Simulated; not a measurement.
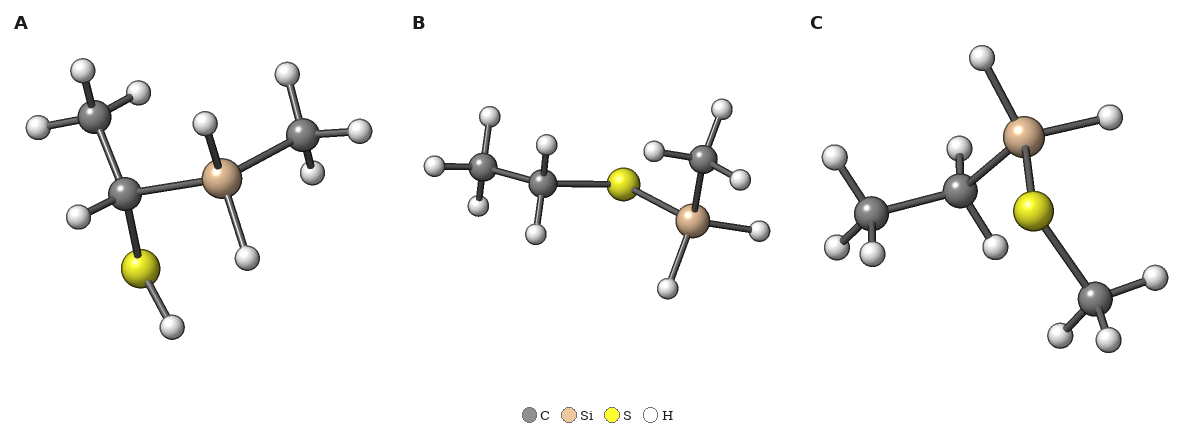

```sh
dft run in.yaml --threads 2 --pin off --events-out ev --progress --plain --max-ram 22528MiB --backend cuda --devices 0, --max-vram 18GiB
```

```yaml
crystal:
  periodic: [false, false, false]
  atoms:
    - {symbol: C, position_ang: [-1.426875, 0.714483, 1.184533]}
    - {symbol: Si, position_ang: [0.136086, 1.148969, 0.261781]}
    - {symbol: C, position_ang: [0.744960, -0.290364, -0.797181]}
    - {symbol: C, position_ang: [0.965552, -1.565716, 0.005943]}
    - {symbol: S, position_ang: [-0.480693, -0.662613, -2.097704]}
    - {symbol: H, position_ang: [-2.198448, 0.376510, 0.489708]}
    - {symbol: H, position_ang: [-1.247468, -0.079421, 1.913053]}
    - {symbol: H, position_ang: [-1.805943, 1.585061, 1.724612]}
    - {symbol: H, position_ang: [-0.092971, 2.314595, -0.638698]}
    - {symbol: H, position_ang: [1.217048, 1.517298, 1.224322]}
    - {symbol: H, position_ang: [1.682373, -0.010715, -1.286411]}
    - {symbol: H, position_ang: [1.713335, -1.398506, 0.785264]}
    - {symbol: H, position_ang: [1.320397, -2.381189, -0.630226]}
    - {symbol: H, position_ang: [0.042842, -1.898333, 0.487942]}
    - {symbol: H, position_ang: [-0.592096, 0.579141, -2.597539]}
basis:
  gaussian: {orbitals: def2-TZVPP}
hamiltonian: {xc: {name: B2PLYP}}
```

Question: Which picture belongs to the input above?

Answer: A. The file holds C3H10SSi, `C[SiH2][C@@H](C)S`.

Cost: 3 timed runs behind this (inputs of 15 atoms) took 3.6 to 25 s of wall time each, on 2 threads of AMD EPYC 7R13, plus one NVIDIA H100 GPU for 2 of the runs. The hosts and some GPUs were shared, and the program was a development build.
